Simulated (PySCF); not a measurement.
```xyz
16

C     2.4283    0.2453    1.0718
C     1.4667   -0.6505    0.3558
O     1.4193   -1.8430    0.4091
O     0.5897    0.0921   -0.3764
C    -0.3836   -0.6042   -1.1115
F     0.0619   -0.7512   -2.3985
C    -1.6662    0.1138   -1.0938
C    -2.1445    0.7519    0.1482
F    -1.7858    0.0501    1.2576
F    -3.4956    0.8446    0.1674
H     3.2460   -0.3434    1.4753
H     2.7993    1.0080    0.3932
H     1.9007    0.7383    1.8862
H    -0.4503   -1.6379   -0.6999
H    -2.2410    0.2134   -1.9944
H    -1.7523    1.7818    0.2938
```

Geometry: GFN2-xTB.

All numbers below come from PySCF, UKS B3LYP, pcH-1 on C F H O, non-relativistic, mean-field spin-orbit, GIAO.

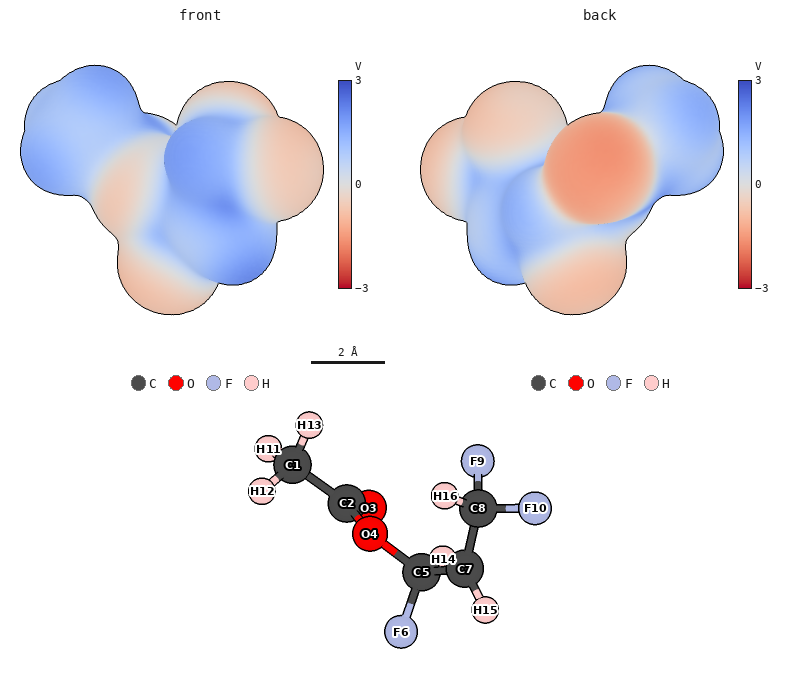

C5H6F3O2 (doublet). The electrostatic potential painted on the density surface at 0.004 e/bohr³, seen from the front and from behind; red is negative and blue positive. The bare structure is drawn below in the same view.

> Where is the surface potential most negative and most positive?

The most negative region (about −1.6 V) lies over O3, the most positive (about +2.0 V) over C8 and H15. O3 is a likely acceptor of a hydrogen bond.

The PySCF run behind this (16 atoms in its input) took 1.7 min of wall time on one thread of Arm Neoverse V1, with a peak memory of 1.1 GiB. The host was shared, so the time is rough.
